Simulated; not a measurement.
# Electrostatic potential of Au(111)

A slab of Au(111) between vacuum on both sides (PBE, 13 × 13 k-points in the plane). The curve is the electrostatic potential energy of an electron, averaged over planes parallel to the surface; zero is the Fermi level.

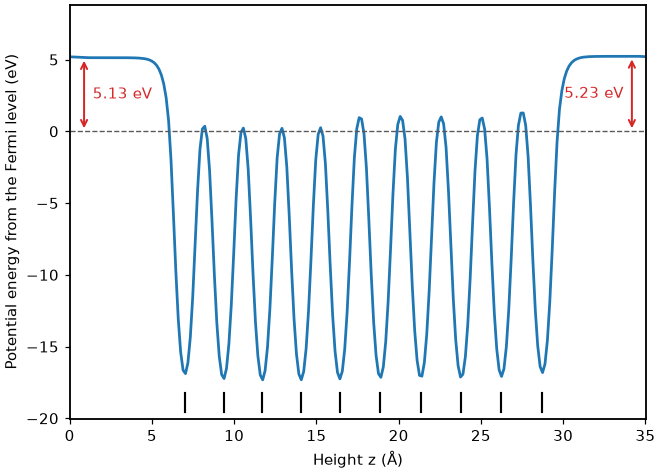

Away from the slab the potential is flat, and its height above the Fermi level is the work function: 5.23 eV on the upper face and 5.13 eV on the lower one. The difference of 0.10 eV is the step that the slab's dipole makes between its two sides. The ticks at the foot mark the ten atomic layers, 21.7 Å from the first to the last. Near the lower face the layers keep the bulk's spacing, near the upper one they are relaxed. Near the atoms the curve depends on how their cores are smoothed; only its flat parts count here.

Values given without a source come from calculations.

Run time: 45 s on 2 threads of Intel Xeon Platinum 8259CL at 2.50GHz (Skylake/Cascade Lake), shared host (SCF, PBE, Au, 10 atoms, k-mesh 13×13×1, cutoff 420 eV).
